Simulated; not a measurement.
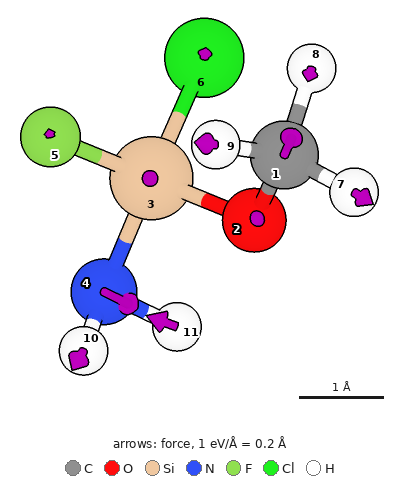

Starting geometry of CH$_{5}$ClFNOSi (coarse preliminary run) with the computed forces as purple arrows. A ball-and-stick model, seen from a free direction.

The start comes from a force field.

The calculation used RKS PBE-D4/def2-SVP.

Input
```yaml
crystal:
  periodic: [false, false, false]
  atoms:
    - {symbol: C, position_ang: [0.347400, -0.895100, -1.523800]}
    - {symbol: O, position_ang: [-0.307500, -0.672200, -0.265700]}
    - {symbol: Si, position_ang: [-0.070700, 0.754000, 0.516700]}
    - {symbol: N, position_ang: [-0.377700, 0.446600, 2.126900]}
    - {symbol: F, position_ang: [1.509000, 1.122100, 0.442900]}
    - {symbol: Cl, position_ang: [-1.229300, 2.188000, -0.294700]}
    - {symbol: H, position_ang: [0.046300, -1.839900, -1.901000]}
    - {symbol: H, position_ang: [-0.021900, -0.093600, -2.267000]}
    - {symbol: H, position_ang: [1.396500, -0.797500, -1.426100]}
    - {symbol: H, position_ang: [0.166700, -0.302900, 2.473100]}
    - {symbol: H, position_ang: [-1.393400, 0.033500, 2.139300]}
basis:
  gaussian: {orbitals: def2-SVP}
hamiltonian: {xc: pbe, dispersion: d4}
relax: {f_tol: 0.03, max_steps: 200}
```

Run as
```bash
dft run in.yaml --threads 4 --pin off --events-out ev --progress --plain --max-ram 10444MiB
```

What follows when this structure is relaxed?

It isn't relaxed: the largest force vector, on N4, is 4.21 eV/Å. The final displacements have little in common with the starting forces (cosine between the two patterns 0.29). The largest move after the best rigid fit is that of H11, 1.12 Å. Largest moves by element: H 1.12 Å, N 0.33 Å, O 0.21 Å, C 0.17 Å, Si 0.15 Å, Cl 0.11 Å. Near-neighbour distances that change, for instance: N4–H11 1.097 → 1.019 Å, Si3–Cl6 2.014 → 2.068 Å, C1–H7 1.061 → 1.108 Å, C1–H8 1.154 → 1.113 Å. Bond angles that change, for instance: Si3–N4–H11 104.5° → 122.0°, H10–N4–H11 102.7° → 113.7°, N4–Si3–F5 105.4° → 115.5°. The energy falls by 0.586 eV in 27 accepted moves (30 points after the start). Largest force component: 4.1 eV/Å at the start, 0.015 eV/Å at the end. The line search rejected the trial steps at points 3, 19, 23 of the run, counted from 0. The run took 45 s on 4 threads of Arm Neoverse V2, with other jobs on the host.
